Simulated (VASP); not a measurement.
# NaB3 under several levels and settings, part 3 of 6

Aim: see what NaB3 gives as the level of theory, the job and the settings change. The cell is generated by rule, not measured, and may not be a known phase.

VASP 6.6.1, plane waves and PAW; the level of theory is named at each step.

Still holding for the runs below: The k-mesh is coarse for a metal.

So far, pressure (GPa): step 2 (rough relaxation of the start cell) 0.0894; step 3 (second relaxation) -0.192; step 4 (reference run) 0.0614; step 5 (a semilocal run for the hybrid's start) -0.523.

### Step 6. Band structure (r2SCAN0)

This step: r2SCAN0, spin-polarised from a ferromagnetic start; plane waves and PAW (Na_pv, B); invented cell (VASP 6.6.1).

The mesh alone shows little of the dispersion and can miss band extrema, so KPOINTS_OPT adds a path through the symmetry points after the self-consistent cycle. r2SCAN0 replaces a quarter of the r2SCAN exchange by unscreened exact exchange.

Contents of INCAR:

```
SYSTEM = NaB3
PREC = Accurate
ENCUT = 420
EDIFF = 1E-06
NELM = 100
ISMEAR = 0
SIGMA = 0.05
LREAL = .FALSE.
ALGO = Normal
LHFCALC = .TRUE.
AEXX = 0.25
METAGGA = R2SCAN
LASPH = .TRUE.
NBANDS = 16
ISPIN = 2
MAGMOM = 0.5 0 0 0
PRECFOCK = Fast
HFRCUT = -1
LORBIT = 11
LWAVE = .FALSE.
LCHARG = .FALSE.
KPAR = 2
```

Contents of POSCAR:

```
NaB3
1.0
    3.4270343935      0.0000000000      0.0000000000
   -1.7135171967      2.9678988500      0.0000000000
    0.0000000000      0.0000000000      4.9614819805
Na B
1 3
Direct
    0.0000000000      0.0000000000      0.5000000000
    0.8330165201      0.1669834799      0.0000000000
    0.8330165201      0.6660330403      0.0000000000
    0.3339669597      0.1669834799      0.0000000000
```

Contents of KPOINTS:

```
Automatic mesh
0
Gamma
5 5 3
0 0 0
```

Contents of KPOINTS_OPT:

```
Line mode
6
Line-mode
Reciprocal
  0.00000000   0.00000000   0.00000000 GAMMA
  0.50000000   0.00000000   0.00000000 M

  0.50000000   0.00000000   0.00000000 M
  0.33333333   0.33333333   0.00000000 K

  0.33333333   0.33333333   0.00000000 K
  0.00000000   0.00000000   0.00000000 GAMMA

  0.00000000   0.00000000   0.00000000 GAMMA
  0.00000000   0.00000000   0.50000000 A

  0.00000000   0.00000000   0.50000000 A
  0.50000000   0.00000000   0.50000000 L

  0.50000000   0.00000000   0.50000000 L
  0.33333333   0.33333333   0.50000000 H

  0.33333333   0.33333333   0.50000000 H
  0.00000000   0.00000000   0.50000000 A

  0.50000000   0.00000000   0.50000000 L
  0.50000000   0.00000000   0.00000000 M

  0.33333333   0.33333333   0.00000000 K
  0.33333333   0.33333333   0.50000000 H
```

PAW data sets: Na_pv and B (PBE family, release 64).

The WAVECAR or CHGCAR of an earlier step is read.

Run with:

```sh
$ mpirun -np 2 vasp_std
```

Numbers of over 12 decimals in the logs are rounded to 6 here.

Log:

```text
[banner, memory and clock lines left out]
running    2 mpi-ranks, on    1 nodes
 distrk:  each k-point on    1 cores,    2 groups
 distr:  one band on    1 cores,    1 groups

 POSCAR found type information on POSCAR NaB
 POSCAR found :  2 types and       4 ions
|                                                                             |
|               ----> ADVICE to this user running VASP <----                  |
|                                                                             |
|     You enforced a specific xc type in the INCAR file but a different       |
|     [... a line on the potential file left out ...]
|     I HOPE YOU KNOW WHAT YOU ARE DOING!                                     |
|                                                                             |

 LDA part: xc-table for (None), standard interpolation
 found WAVECAR, reading the header
 POSCAR, INCAR and KPOINTS ok, starting setup
 FFT: planning ... GRIDC
 FFT: planning ... GRID_SOFT
 FFT: planning ... GRID
 HFRCUT set to (new)   9.667567
 reading WAVECAR
 the WAVECAR file was read successfully
 initial charge from wavefunction
 entering main loop
       N       E                     dE             d eps       ncg     rms          rms(c)
DAV:   1    -0.256962355598E+02   -0.25696E+02   -0.80721E-01   656   0.844E+00    0.774E-01
DAV:   2    -0.257035590463E+02   -0.73235E-02   -0.24878E-02   800   0.175E+00    0.481E-01
DAV:   3    -0.257045444991E+02   -0.98545E-03   -0.22929E-03   848   0.667E-01    0.273E-01
DAV:   4    -0.257040689908E+02    0.47551E-03   -0.51224E-04   784   0.277E-01    0.155E-01
DAV:   5    -0.257038716523E+02    0.19734E-03   -0.93703E-05   800   0.105E-01    0.901E-02
DAV:   6    -0.257037707294E+02    0.10092E-03   -0.21463E-05   720   0.441E-02    0.529E-02
DAV:   7    -0.257037171099E+02    0.53619E-04   -0.73858E-06   752   0.238E-02    0.312E-02
DAV:   8    -0.257036880088E+02    0.29101E-04   -0.30349E-06   792   0.146E-02    0.185E-02
DAV:   9    -0.257036718238E+02    0.16185E-04   -0.12711E-06   752   0.936E-03    0.111E-02
DAV:  10    -0.257036626564E+02    0.91674E-05   -0.48678E-07   576   0.606E-03    0.669E-03
DAV:  11    -0.257036575334E+02    0.51230E-05   -0.29939E-07   408   0.453E-03    0.404E-03
DAV:  12    -0.257036546185E+02    0.29149E-05   -0.10693E-07   368   0.279E-03    0.247E-03
DAV:  13    -0.257036529157E+02    0.17028E-05   -0.46036E-08   368   0.178E-03    0.153E-03
DAV:  14    -0.257036519493E+02    0.96641E-06   -0.20628E-08   368   0.128E-03
   1 F= -.25703652E+02 E0= -.25703652E+02  d E =-.218262E-22  mag=    -0.0000
 Start KPOINTS_OPT (optional k-point list driver)
k-point batch [1-10\54]
       N       E                     dE             ncg
DAV:   1    -0.874934621119E+03   -0.43136E+04      640
DAV:   2    -0.188125234265E+04   -0.10063E+04      712
DAV:   3    -0.193438941050E+04   -0.53137E+02      816
DAV:   4    -0.193530073300E+04   -0.91132E+00      840
DAV:   5    -0.193531303670E+04   -0.12304E-01      944
DAV:   6    -0.193531329908E+04   -0.26238E-03      920
DAV:   7    -0.193531330672E+04   -0.76339E-05      912
DAV:   8    -0.193531330694E+04   -0.22584E-06      712
[...]
k-point batch [51-54\54]
       N       E                     dE             ncg
DAV:   1     0.291500741397E+04   -0.27707E+04      256
DAV:   2     0.254248330750E+04   -0.37252E+03      296
DAV:   3     0.252288957224E+04   -0.19594E+02      320
DAV:   4     0.252257697220E+04   -0.31260E+00      352
DAV:   5     0.252257217889E+04   -0.47933E-02      384
DAV:   6     0.252257207416E+04   -0.10473E-03      352
DAV:   7     0.252257207108E+04   -0.30813E-05      336
DAV:   8     0.252257207099E+04   -0.92809E-07      280
```

Wall time 18 min (2 MPI ranks of AMD EPYC 7R43, shared host); peak memory 0.33 GiB; 36 min of CPU time.

OUTCAR, selected parts (step 6):

```text
   k-points           NKPTS =     10   k-points in BZ     NKDIM =     75   number of bands    NBANDS=     16

   NELECT =      16.0000    total number of electrons

  exchange ACFDT corr.  =         0.00000000  see jH, gK, PRB 81, 115126

 E-fermi :   3.1487

 spin component 1
 k-point     1 :       0.0000    0.0000    0.0000
  band No.  band energies     occupation
    ...
      4     -12.2655      1.00000
      5      -4.7736      1.00000
      6      -3.1207      1.00000
      7       1.3261      1.00000
      8       1.3261      1.00000
      9       3.5551      0.00000
     10       8.4904      0.00000
     11       8.4904      0.00000
     12      12.1522      0.00000
     13      12.1522      0.00000
    ...

 k-point     2 :       0.2000    0.0000    0.0000
  band No.  band energies     occupation
    ...
      4     -11.7561      1.00000
      5      -5.5060      1.00000
      6      -2.4302      1.00000
      7      -0.4205      1.00000
      8       1.0643      1.00000
      9       4.2559      0.00000
     10       8.9258      0.00000
     11       9.5911      0.00000
     12      10.1714      0.00000
     13      11.4205      0.00000
    ...

 POSITION                                       TOTAL-FORCE (eV/Angst)
 -----------------------------------------------------------------------------------
      0.00000      0.00000      2.48074        -0.000000     -0.000000      0.000000
      2.56865      0.49559      0.00000         0.036527     -0.021089      0.000000
      1.71352      1.97672      0.00000         0.000000      0.042178     -0.000000
      0.85839      0.49559      0.00000        -0.036527     -0.021089     -0.000000
 -----------------------------------------------------------------------------------
    total drift:                               -0.000000      0.000000     -0.000000

  FREE ENERGIE OF THE ION-ELECTRON SYSTEM (eV)
  ---------------------------------------------------
  free  energy   TOTEN  =       -25.7036519493 eV

  energy  without entropy=      -25.7036519493  energy(sigma->0) =      -25.70365195

 magnetization (x)
# of ion       s       p       d       tot
------------------------------------------
    1        0.000  -0.000   0.000   0.000
    2        0.000  -0.000   0.000  -0.000
    3        0.000  -0.000   0.000  -0.000
    4        0.000  -0.000   0.000  -0.000
--------------------------------------------------
tot          0.000  -0.000   0.000  -0.000

[... 7 parts as in an earlier step ...]

[... 9 further parts left out ...]
```

The PAW data sets were made with PBE, which is usual practice but a small mismatch for other functionals.

Numbers from this step:

| Property | Result |
| --- | --- |
| free energy (TOTEN) | -25.70 eV |

Both spin channels agree. Electronic bands along the path, in eV, zero at the Fermi level; # counts the bands kept:

```
    point      #1     #2     #3     #4     #5    #6    #7    #8
        Γ   -7.92  -6.27  -1.82  -1.82   0.41  5.34  5.34  9.00
        M  -11.45  -5.17  -2.73  -2.40   0.14  3.97  5.17  7.27
        K  -11.70  -7.94  -1.30  -1.21   3.29  3.51  4.06  5.38
        Γ   -7.92  -6.27  -1.82  -1.82   0.41  5.34  5.34  9.00
        A   -7.90  -7.30  -1.81  -1.81   3.57  5.39  5.39  7.15
        L  -11.40  -5.11  -3.45  -2.38  -0.89  6.55  6.86  7.75
        H  -11.67  -7.89  -2.03  -1.81   2.22  3.51  3.64  8.36
        A   -7.90  -7.30  -1.81  -1.81   3.57  5.39  5.39  7.15
jump to L  -11.40  -5.11  -3.45  -2.38  -0.89  6.55  6.86  7.75
        M  -11.45  -5.17  -2.73  -2.40   0.14  3.97  5.17  7.27
jump to K  -11.70  -7.94  -1.30  -1.21   3.29  3.51  4.06  5.38
        H  -11.67  -7.89  -2.03  -1.81   2.22  3.51  3.64  8.36
```

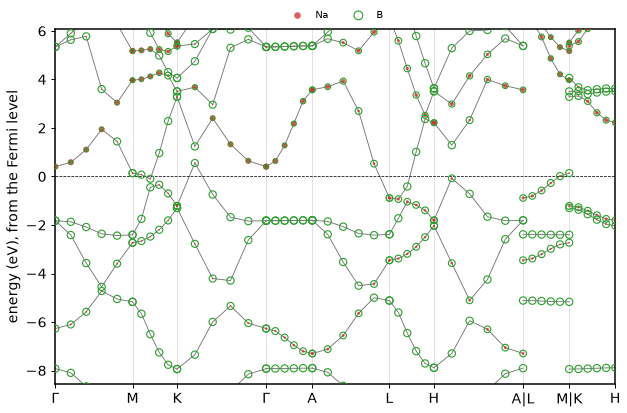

Electronic bands along the path; dots are coloured as in the legend, and their area grows with the weight.

There is no gap at this level.

### Step 7. Total energy, forces and stress (PBEsol, through ASE)

This step: PBEsol, spin-polarised from a ferromagnetic start; plane waves and PAW (Na_pv, B); invented cell (VASP 6.6.1).

A single point gives energy, forces and stress at these settings. PBEsol restores the gradient expansion of exchange and is tuned for the cells of solids.

Contents of run.py:

```python
import numpy as np
from ase.calculators.vasp import Vasp
from ase.io import read
from ase.dft.bandgap import bandgap

atoms = read('NaB3.cif')

calc = Vasp(
    xc='pbesol',
    pp='PBE',
    prec='Accurate',
    encut=420,
    ediff=1e-06,
    nelm=100,
    ismear=0,
    sigma=0.01,
    lreal=False,
    algo='Normal',
    nbands=16,
    ispin=2,
    lorbit=11,
    lwave=False,
    lcharg=False,
    kpar=2,
    isif=2,
    pp_version='64',
    setups={'Na': '_pv', 'B': ''},
    kpts=(7, 7, 4),
    gamma=True,
    txt='vasp.out',
    magmom=[0.5, 0.0, 0.0, 0.0],
)
atoms.calc = calc

print("energy (eV):", round(atoms.get_potential_energy(), 6))
print("Fermi level (eV):", round(calc.get_fermi_level(), 4))
print("forces (eV/A):")
print(np.round(atoms.get_forces(), 4))
print("stress (GPa, Voigt, tension positive):", np.round(atoms.get_stress() * 160.21766, 3))
print("magnetic moment (muB):", round(atoms.get_magnetic_moment(), 3))
gap, p1, p2 = bandgap(calc, direct=False)
print("gap on the mesh (eV):", round(gap, 4))
```

Contents of NaB3.cif:

```cif
data_NaB3
_cell_length_a 3.42703440
_cell_length_b 3.42703440
_cell_length_c 4.96148198
_cell_angle_alpha 90.00000000
_cell_angle_beta 90.00000000
_cell_angle_gamma 120.00000000
_space_group_name_H-M_alt 'P-6m2'
_space_group_name_Hall 'P -6 2'
_space_group_IT_number 187
loop_
_space_group_symop_operation_xyz
'x,y,z'
'-x+y,-x,-z'
'-y,x-y,z'
'x,y,-z'
'-x+y,-x,z'
'-y,x-y,-z'
'-y,-x,-z'
'x,x-y,z'
'-x+y,y,-z'
'-y,-x,z'
'x,x-y,-z'
'-x+y,y,z'
loop_
_atom_site_label
_atom_site_type_symbol
_atom_site_symmetry_multiplicity
_atom_site_Wyckoff_symbol
_atom_site_fract_x
_atom_site_fract_y
_atom_site_fract_z
_atom_site_occupancy
Na1 Na 1 b 0.0000000000 0.0000000000 0.5000000000 1
B1 B 3 j 0.8330165201 0.1669834799 0.0000000000 1
```

Run with:

```sh
$ export ASE_VASP_COMMAND="mpirun -np 2 vasp_std"
$ python run.py
```

Log:

```text
energy (eV): -20.382699
Fermi level (eV): 3.0034
forces (eV/A):
[[-0.      0.     -0.    ]
 [ 0.0264 -0.0152  0.    ]
 [-0.0264 -0.0152  0.    ]
 [ 0.      0.0305 -0.    ]]
stress (GPa, Voigt, tension positive): [0.664 0.664 2.172 0.    0.    0.   ]
magnetic moment (muB): 0.0
gap on the mesh (eV): 0.0
```

It took 18 s on 2 MPI ranks; peak memory 0.27 GiB; 33 s of CPU time.

The INCAR that ASE wrote:

```
ENCUT = 420.000000
SIGMA = 0.010000
EDIFF = 1.00e-06
ALGO = Normal
GGA = PS
PREC = Accurate
ISIF = 2
ISMEAR = 0
ISPIN = 2
KPAR = 2
LORBIT = 11
NBANDS = 16
NELM = 100
MAGMOM = 1*0.5000 3*0.0000
LCHARG = .FALSE.
LWAVE = .FALSE.
LREAL = .FALSE.
```

ASE turned this into the KPOINTS:

```
KPOINTS created by Atomic Simulation Environment
0
Gamma
7 7 4
0 0 0
```

vasp.out:

```text
[banner, memory and clock lines left out]
running    2 mpi-ranks, on    1 nodes
 distrk:  each k-point on    1 cores,    2 groups
 distr:  one band on    1 cores,    1 groups

 POSCAR found type information on POSCAR NaB
 POSCAR found :  2 types and       4 ions
 [... a notice as in an earlier step ...]

 LDA part: xc-table for (Slater+PW92), standard interpolation
 POSCAR, INCAR and KPOINTS ok, starting setup
 FFT: planning ... GRIDC
 FFT: planning ... GRID_SOFT
 FFT: planning ... GRID
 WAVECAR not read
 entering main loop
       N       E                     dE             d eps       ncg     rms          rms(c)
DAV:   1     0.618039333353E+02    0.61804E+02   -0.65997E+03  1560   0.820E+02
DAV:   2    -0.194914234022E+02   -0.81295E+02   -0.74363E+02  1752   0.234E+02
DAV:   3    -0.232199200329E+02   -0.37285E+01   -0.36866E+01  2008   0.483E+01
DAV:   4    -0.232611256658E+02   -0.41206E-01   -0.41186E-01  1848   0.526E+00
DAV:   5    -0.232618186406E+02   -0.69297E-03   -0.69295E-03  2080   0.670E-01    0.681E+00
DAV:   6    -0.211429143717E+02    0.21189E+01   -0.12415E+00  2040   0.844E+00    0.349E+00
DAV:   7    -0.203419225310E+02    0.80099E+00   -0.11794E+00  1968   0.774E+00    0.210E+00
DAV:   8    -0.203864259107E+02   -0.44503E-01   -0.13588E-01  1808   0.289E+00    0.614E-01
DAV:   9    -0.203890110381E+02   -0.25851E-02   -0.25539E-02  1840   0.129E+00    0.370E-01
DAV:  10    -0.203835105164E+02    0.55005E-02   -0.64377E-03  1944   0.625E-01    0.114E-01
DAV:  11    -0.203826612391E+02    0.84928E-03   -0.17328E-03  2064   0.297E-01    0.664E-02
DAV:  12    -0.203827298624E+02   -0.68623E-04   -0.33592E-04  1816   0.149E-01    0.216E-02
DAV:  13    -0.203827592703E+02   -0.29408E-04   -0.44501E-05  1912   0.544E-02    0.113E-02
DAV:  14    -0.203827549264E+02    0.43439E-05   -0.11097E-05  1992   0.219E-02    0.414E-03
DAV:  15    -0.203827554303E+02   -0.50390E-06   -0.29107E-06  2016   0.111E-02
   1 F= -.20382755E+02 E0= -.20382699E+02  d E =-.112215E-03  mag=     0.0004
```

Parts of OUTCAR (step 7):

```text
   k-points           NKPTS =     24   k-points in BZ     NKDIM =     24   number of bands    NBANDS=     16

   NELECT =      16.0000    total number of electrons

 E-fermi :   3.0034

 spin component 1
 k-point     1 :       0.0000    0.0000    0.0000
  band No.  band energies     occupation
    ...
      5      -3.2310      1.00000
      6      -1.7770      1.00000
      7       2.3070      1.00000
      8       2.3070      1.00000
      9       2.6851      1.00000
     10       7.5008      0.00000
     11       7.5008      0.00000
     12      10.2421      0.00000
     13      10.2421      0.00000
     14      12.5387      0.00000
    ...

 k-point     2 :       0.1429    0.0000    0.0000
  band No.  band energies     occupation
    ...
      4      -9.2279      1.00000
      5      -3.5300      1.00000
      6      -1.4766      1.00000
      7       1.3391      1.00000
      8       2.1475      1.00000
      9       3.0497      0.00000
     10       7.9957      0.00000
     11       8.3654      0.00000
     12       8.6597      0.00000
     13       9.9238      0.00000
    ...

  Total       -0.2090329     -0.2090329     -0.6841604      0.0000000     -0.0000000     -0.0000000
  in kB       -6.6366078     -6.6366078    -21.7214872      0.0000000     -0.0000000     -0.0000000
  external PRESSURE =     -11.6649009 kB  Pullay stress =       0.0000000 kB

 POSITION                                       TOTAL-FORCE (eV/Angst)
 -----------------------------------------------------------------------------------
      0.00000      0.00000      2.48074        -0.000000      0.000000     -0.000000
      2.56865      0.49559      0.00000         0.026407     -0.015246      0.000000
      0.85839      0.49559      0.00000        -0.026407     -0.015246      0.000000
      1.71352      1.97672      0.00000         0.000000      0.030492     -0.000000
 -----------------------------------------------------------------------------------
    total drift:                                0.000000     -0.000000      0.000000

  FREE ENERGIE OF THE ION-ELECTRON SYSTEM (eV)
  ---------------------------------------------------
  free  energy   TOTEN  =       -20.3827554303 eV

  energy  without entropy=      -20.3826432150  energy(sigma->0) =      -20.38269932

 magnetization (x)
# of ion       s       p       d       tot
------------------------------------------
    1       -0.000  -0.000   0.000  -0.000
    2        0.000   0.000   0.000   0.000
    3        0.000   0.000   0.000   0.000
    4        0.000   0.000   0.000   0.000
--------------------------------------------------
tot          0.000   0.000   0.000   0.000

[... 3 parts as in an earlier step ...]

[... 18 further parts left out ...]
```

Numbers from this step:

| Property | Result |
| --- | --- |
| SCF cycles | 15 |
| irreducible k-points | 24 |
| free energy (TOTEN) | -20.38 eV |
| energy at zero smearing | -20.38 eV |
| Fermi energy | 3.003 eV |
| pressure | -1.166 GPa |

At these settings, which differ from those of the relaxation, the cell is under a tension of 1.2 GPa.

(Part 3 of 6 ends here.)

[Lines on the potential files, build, host, timing and source positions are cut from VASP's logs without a mark.]

[Logs are printed without paths, hosts, clocks, repeated set-up lines and the standing remarks that a program may print on its own settings, such as how far it seeks lower states.]

[Hosts, paths, dates, database ids (printed as entryN), source tags and the programs' standing remarks are cut or masked in the printed files.]

[A measured line is paired with the nearest computed mode of its activity, which favours agreement.]

[In band tables of VASP the shares of atoms and orbitals are scaled to a sum of 1 inside the atoms' spheres.]
